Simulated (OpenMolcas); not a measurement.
Excited-state calculation of BN (part 1 of 3)

BN (boron nitride), multiplicity 3, computed with MC-PDFT (tBLYP)/ANO-L-VDZP (OpenMolcas 26.06).

The atoms were displaced at random from an optimised geometry.

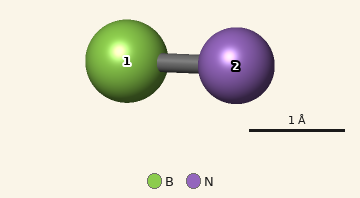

Fig. 1: The input geometry (ball-and-stick view, seen at a tilt; atoms are numbered from 1 in the order of the input). Bond lengths as drawn: B–N 1.34 Å.

### The input
```
&GATEWAY
  Coord
  2
  angstrom
  B        0.019965      -0.020619      -0.029616
  N        0.011804      -0.023040       1.310869
  Basis=ANO-L-VDZP
  Group=NoSym
  RICD

&SEWARD

&RASSCF
  FileOrb=$CurrDir/step2.RasOrb
  Spin=3
  Nactel=8 0 0
  Inactive=2
  Ras2=8
  CIRoot=5 5 1
  OrbListing=NoCore
  OrbAppear=Compact

&MCPDFT
  KSDFT=T:BLYP
```

Launched with:
```bash
export MOLCAS_MEM=1860
pymolcas step16.input > step16.log
```

### Log
```
--- Start Module: gateway ---

                                              &GATEWAY

                       available to each process: 1.9 GB of memory, 1 thread

++    Symmetry information:
      ---------------------

                    Character Table for C1

                             E
                    a        1  x, y, xy, Rz, z, xz, Ry, yz, Rx, I
--

++    Basis set information:
      ----------------------

      Basis set label: B.ANO-L...3S2P1D.

      Electronic valence basis set:
      ------------------
      Associated Effective Charge   5.000000 au
      Associated Actual Charge      5.000000 au
      Nuclear Model: Point charge

      Shell  nPrim  nBasis  Cartesian Spherical Contaminant
         s      14       3        X
         p       9       2        X
         d       4       1                 X

      Basis set label: N.ANO-L...3S2P1D.

      Electronic valence basis set:
      ------------------
      Associated Effective Charge   7.000000 au
      Associated Actual Charge      7.000000 au
      Nuclear Model: Point charge

      Shell  nPrim  nBasis  Cartesian Spherical Contaminant
         s      14       3        X
         p       9       2        X
         d       4       1                 X
--

++    Molecular structure info:
      -------------------------

                    ************************************************
                    **** Cartesian Coordinates / bohr, angstrom ****
                    ************************************************

     Center  Label                x              y              z                     x              y              z
        1      B1               0.037728      -0.038964      -0.055966              0.019965      -0.020619      -0.029616
        2      N2               0.022306      -0.043539       2.477183              0.011804      -0.023040       1.310869
--

            Nuclear Potential Energy             13.81651337 au

--- Stop Module: gateway /rc=_RC_ALL_IS_WELL_ ---

--- Start Module: seward ---

                                              &SEWARD

                       available to each process: 1.9 GB of memory, 1 thread

               SEWARD will generate:
                  Multipole Moment integrals up to order  2
                  Kinetic Energy integrals
                  Nuclear Attraction integrals (point charge)
                  One-Electron Hamiltonian integrals
                  Velocity integrals
                  Orbital angular momentum around (  0.0291  -0.0415   1.3622 )
                  Velocity quadrupole around (  0.0291  -0.0415   1.3622 )
                  RI decomposed two-electron repulsion integrals stored Cholesky style
                   - acCD auxiliary basis
                   - CD Threshold:   1.00E-04

                   Integrals are discarded if absolute value <: 1.00E-14
                   Integral cutoff threshold is set to       <: 1.00E-16

            Nuclear Potential Energy             13.81651337 au

      Basis set specifications :
      Symmetry species         a
      Basis functions           28

--- Stop Module: seward /rc=_RC_ALL_IS_WELL_ ---

--- Start Module: rasscf ---

                                              &RASSCF

                       available to each process: 1.9 GB of memory, 1 thread

      Header of the ONEINT file:
      --------------------------

      OrdInt status: non-squared

      Cartesian coordinates in angstrom:
      -----------------------------------------------------
      No.  Label        X            Y            Z
      -----------------------------------------------------
       1   B1         0.01996500  -0.02061900  -0.02961600
       2   N2         0.01180400  -0.02304000   1.31086900
      -----------------------------------------------------
      Nuclear repulsion energy =   13.81651337

++    Wave function specifications:
      -----------------------------

      Number of closed shell electrons           4
      Number of electrons in active shells       8
      Max number of holes in RAS1 space          0
      Max nr of electrons in RAS3 space          0
      Number of inactive orbitals                2
      Number of active orbitals                  8
      Number of secondary orbitals              18
      Spin quantum number                      1.0
      State symmetry                             1
--

++    Orbital specifications:
      -----------------------

      Symmetry species                           1
                                                 a
      Frozen orbitals                            0
      Inactive orbitals                          2
      Active orbitals                            8
      RAS1 orbitals                              0
      RAS2 orbitals                              8
      RAS3 orbitals                              0
      Secondary orbitals                        18
      Deleted orbitals                           0
      Number of basis functions                 28
--

++    CI expansion specifications:
      ----------------------------

      Number of CSFs                          2352
      Number of determinants                  3136
      Number of root(s) required                 5
      Root chosen for geometry opt.              5
      CI roots used                              1     2     3     4     5
      weights                                0.200 0.200 0.200 0.200 0.200
      highest root included in the CI            5
      max. size of the explicit Hamiltonian    200
--

++    Optimization specifications:
      ----------------------------

      RASSCF algorithm: LK RI/DF
      Maximum number of macro iterations       200
      Maximum number of SX iterations          100
      Threshold for RASSCF energy            1.000E-08
      Threshold for max MO rotation          1.000E-01
      Threshold for max BLB element          1.000E-04
      Level shift parameter                  5.000E-01
      Make Quasi-Newton update
--

      The MO-coefficients are taken from the file:
      step2.RasOrb
      Title: RASSCF average (pseudo-natural) orbitals

      Total molecular charge    0.00

      ************************************************************************************************************************
      *                                            Wave function control section                                             *
      ************************************************************************************************************************

                                         RASSCF iterations: Energy and convergence statistics
                                         ----------------------------------------------------

          iter iter root      energy       change     param      element    value   shift minimum  type update hh:mm:ss
 Nr of preliminary CI iterations:   6
        1   1    5    0   -79.04195289    0.00E+00  -3.55E-03    3  23 1  9.01E-03*  0.15   0.00    SX    NO    0:00:00
        2   1    5    0   -79.04206094   -1.08E-04* -1.09E-03    4  28 1  1.08E-03*  0.14   0.00    SX    NO    0:00:00
        3   1    4    0   -79.04206527   -4.34E-06* -3.88E-04    3  23 1  3.12E-04*  0.14   0.00    SX    NO    0:00:00
        4   8    4    0   -79.04207248   -7.20E-06*  7.13E-04    5  16 1 -3.37E-04*  0.14   0.00    SX    NO    0:00:00
        5   4    4    0   -79.04207309   -6.12E-07*  3.31E-04    6  14 1 -1.09E-04*  0.14   1.46    LS   YES    0:00:00
        6   5    4    0   -79.04207316   -6.91E-08*  3.54E-04    4  28 1  1.19E-04*  0.14   1.01    QN   YES    0:00:00
        7   4    3    0   -79.04207322   -6.51E-08*  2.16E-04    5  16 1  3.19E-05   0.14   1.43    QN   YES    0:00:00
        8   5    3    0   -79.04207323   -1.10E-08* -4.99E-05    6  14 1  1.04E-05   0.14   1.13    QN   YES    0:00:00
        9   1    3    0   -79.04207323   -7.28E-10   1.75E-05    6  14 1  5.36E-06   0.14   0.97    QN   YES    0:00:00
      Convergence after  9 iterations
       10   1    3    0   -79.04207323   -1.27E-10   1.75E-05    3  14 1 -8.55E-07   0.14   0.97    QN   YES    0:00:00

      ************************************************************************************************************************
                                                      Wave function printout:
                       occupation of active orbitals, and spin coupling of open shells (u,d: Spin up or down)
      ************************************************************************************************************************

      Note: transformation to natural orbitals
      has been made, which may change the order of the CSFs.

      printout of CI-coefficients larger than  0.05 for root  1
      energy=     -79.093847
      conf/sym  11111111     Coeff  Weight
             1  222uu000  -0.94831 0.89928
             3  222u00u0   0.05992 0.00359
            11  2u2200u0   0.08206 0.00673
            23  22uduu00   0.11509 0.01325
            47  2ud2uu00   0.08003 0.00640
            79  22uuud00   0.08325 0.00693
            82  22uu0du0   0.09650 0.00931
           246  220uu200   0.12589 0.01585

      printout of CI-coefficients larger than  0.05 for root  2
      energy=     -79.093534
      conf/sym  11111111     Coeff  Weight
            24  22udu0u0   0.07769 0.00604
            77  22uu2000  -0.94676 0.89635
            81  22uud0u0   0.10193 0.01039
            83  22uuu0d0   0.08580 0.00736
            85  22uu0020   0.12912 0.01667
           129  2uu2d0u0  -0.08049 0.00648
           245  220u2u00   0.05427 0.00295
           251  220uuud0   0.10125 0.01025
           461  2u022u00  -0.07838 0.00614

      printout of CI-coefficients larger than  0.05 for root  3
      energy=     -79.045303
      conf/sym  11111111     Coeff  Weight
            18  2220u0u0   0.11779 0.01387
            30  2u2du0u0  -0.10344 0.01070
            60  2022u0u0  -0.05823 0.00339
            93  2u2u2000   0.92354 0.85292
            97  2u2ud0u0  -0.06058 0.00367
            99  2u2uu0d0  -0.05764 0.00332
           101  2u2u0020  -0.13051 0.01703
           113  u22ud0u0   0.05138 0.00264
           173  22u02u00  -0.10825 0.01172
           275  2uduuud0  -0.05653 0.00320
           293  u2du2u00   0.05591 0.00313
           389  2uud2u00  -0.10915 0.01191
           509  20u22u00  -0.05436 0.00295
           953  2uuu2d00   0.05332 0.00284
           955  2uuuddu0   0.06901 0.00476
           957  2uuudud0   0.06813 0.00464
           958  2uuuudd0  -0.05773 0.00333
          1157  2u0u2200   0.12692 0.01611

      printout of CI-coefficients larger than  0.05 for root  4
      energy=     -79.021072
      conf/sym  11111111     Coeff  Weight
             5  22u2u000   0.95179 0.90590
             7  22u200u0   0.13836 0.01914
            17  2220uu00  -0.05794 0.00336
            29  2u2duu00  -0.05090 0.00259
            41  2202uu00   0.13208 0.01745
           174  22u0u200   0.06629 0.00439
           175  22u020u0  -0.06935 0.00481
           180  22u0u020   0.07740 0.00599

      printout of CI-coefficients larger than  0.05 for root  5
      energy=     -78.956610
      conf/sym  11111111     Coeff  Weight
             3  222u00u0  -0.16832 0.02833
             9  2u22u000   0.91530 0.83777
            11  2u2200u0   0.14732 0.02170
            23  22uduu00  -0.18192 0.03310
            47  2ud2uu00   0.08436 0.00712
           126  2uu2du00   0.05993 0.00359
           130  2uu20du0   0.05248 0.00275
           198  2u20u200   0.06173 0.00381
           199  2u2020u0  -0.08418 0.00709
           204  2u20u020   0.08809 0.00776
           462  2u02u200   0.08790 0.00773

      Natural orbitals and occupation numbers for root  1
      sym 1:   1.985854   1.957524   1.924041   1.010032   0.980524   0.080149   0.041037   0.020837

      Natural orbitals and occupation numbers for root  2
      sym 1:   1.985960   1.958342   0.980884   1.010292   1.919716   0.039226   0.084829   0.020751

      Natural orbitals and occupation numbers for root  3
      sym 1:   1.979212   1.032811   1.903300   0.969929   1.896798   0.096608   0.103092   0.018250

      Natural orbitals and occupation numbers for root  4
      sym 1:   1.987824   1.981339   0.999541   1.931053   1.000871   0.036611   0.042817   0.019944

      Natural orbitals and occupation numbers for root  5
      sym 1:   1.985519   1.063253   1.920431   1.877522   0.971076   0.088280   0.074853   0.019068

      ************************************************************************************************************************
      *                                                    Final results                                                     *
      ************************************************************************************************************************

++    Final optimization conditions:
      ------------------------------

      Average CI energy                             -79.04207323
      RASSCF energy for state  5                    -78.95661031
      Super-CI energy                                -0.00000000
      RASSCF energy change                            0.00000000
      Max change in MO coefficients              -3.515E-05
      Max non-diagonal density matrix element     1.752E-05
      Maximum BLB matrix element                 -8.554E-07
      (orbital pair   3,  14 in symmetry   1)
      Norm of electronic gradient            9.982E-02
--

      Final state energy(ies):
      ------------------------

::    RASSCF root number  1 Total energy:    -79.09384659
::    RASSCF root number  2 Total energy:    -79.09353428
::    RASSCF root number  3 Total energy:    -79.04530296
::    RASSCF root number  4 Total energy:    -79.02107203
::    RASSCF root number  5 Total energy:    -78.95661031

++    Molecular orbitals:
      -------------------

      Pseudonatural active orbitals and approximate occupation numbers

      MOLECULAR ORBITALS FOR SYMMETRY SPECIES 1: a

      INDEX  ENERGY  OCCUPATION COEFFICIENTS ...
          1  -15.6307    2.0000
                15 N2     1s     ( 1.0003)
          2   -7.6810    2.0000
                 1 B1     1s     ( 1.0000)
          3   -1.1040    1.9824
                 2 B1     2s     (-0.3164)   8 B1     2pz    (-0.2254)  16 N2     2s     (-0.6479)  17 N2     3s     ( 0.1052)
                22 N2     2pz    ( 0.1527)
          4   -0.5020    1.5962
                 2 B1     2s     (-0.5737)   8 B1     2pz    (-0.1367)  16 N2     2s     ( 0.6840)  17 N2     3s     ( 0.1332)
                22 N2     2pz    ( 0.6415)
          5   -0.3757    1.5388
                 4 B1     2px    ( 0.3249)   5 B1     3px    (-0.1015)   6 B1     2py    (-0.1867)  18 N2     2px    ( 0.6684)
                20 N2     2py    (-0.3842)
          6   -0.2677    1.3634
                 2 B1     2s     (-0.6960)   8 B1     2pz    ( 0.5830)   9 B1     3pz    (-0.1571)  22 N2     2pz    (-0.3666)

          7   -0.3334    1.3434
                 4 B1     2px    ( 0.1894)   6 B1     2py    ( 0.3296)   7 B1     3py    (-0.1025)  18 N2     2px    ( 0.3841)
                20 N2     2py    ( 0.6683)
          8    0.2442    0.0750
                 4 B1     2px    (-0.6853)   5 B1     3px    ( 0.2621)   6 B1     2py    ( 0.3939)   7 B1     3py    (-0.1507)
                18 N2     2px    ( 0.5505)  19 N2     3px    (-0.2226)  20 N2     2py    (-0.3165)  21 N2     3py    ( 0.1280)

          9    0.2350    0.0797
                 4 B1     2px    (-0.3998)   5 B1     3px    ( 0.1485)   6 B1     2py    (-0.6955)   7 B1     3py    ( 0.2583)
                18 N2     2px    ( 0.3114)  19 N2     3px    (-0.1178)  20 N2     2py    ( 0.5418)  21 N2     3py    (-0.2050)
```

Run time: the OpenMolcas run behind this (2 atoms in its input) took 8.4 s (wall time) on one thread of Arm Neoverse N1. The host was shared with other jobs, which can slow a run.
